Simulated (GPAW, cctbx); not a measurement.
# Where the spherical-atom model fails for CaTiO₃

CaTiO₃ in the cubic space group Pm3̄m; a = 3.889 Å. X-ray intensities were simulated from a density by PBE in GPAW (a 550 eV cutoff and 5 × 5 × 5 k-points), with known thermal motion and noise (60,000 counts for the strongest reflection, and 0.5 % on top), and then refined in cctbx with spherical atoms, as is usual. The goodness of fit tells how far the misfit exceeds the noise, for three ranges of the data; d is the spacing of the reflecting planes.

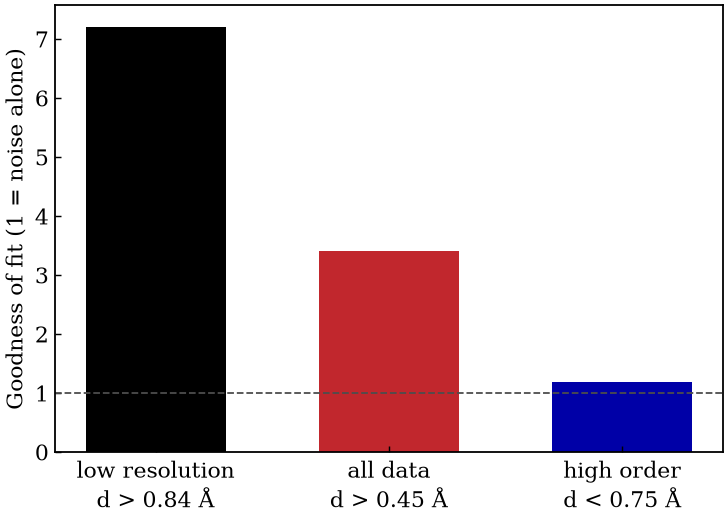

With the low-resolution data alone the goodness of fit is 7.2, with the high-order data 1.2. Electrons moved by bonding scatter mostly to low angles, and spherical atoms can't follow them there. In all three fits the displacement parameters stay within 5 % or three standard uncertainties of the true ones.

| data | unique reflections | goodness of fit | R1 (%) |
| --- | --- | --- | --- |
| low resolution | 22 | 7.21 | 1.12 |
| all data | 98 | 3.41 | 0.78 |
| high order | 70 | 1.19 | 0.45 |

Wall times of the underlying runs (CaTiO3), on shared hosts:

| program | run | level | atoms | k-mesh | cutoff | hardware | runs | wall time |
| --- | --- | --- | --- | --- | --- | --- | --- | --- |
| GPAW | SCF and density | PBE | 5 | 5×5×5 | 550 eV | 4 MPI ranks of Arm Neoverse V2 | 1 | 7.4 s |
| cctbx | simulated reflections | – | – | – | – | 1 thread of Arm Neoverse V2 | 1 | 0.24 s |
| cctbx | refinement | – | – | – | – | 1 thread of Arm Neoverse V2 | 3 | 0.36 to 0.39 s each |

Each time is that of one step. Some steps read the files of earlier runs, which need not all be listed here.
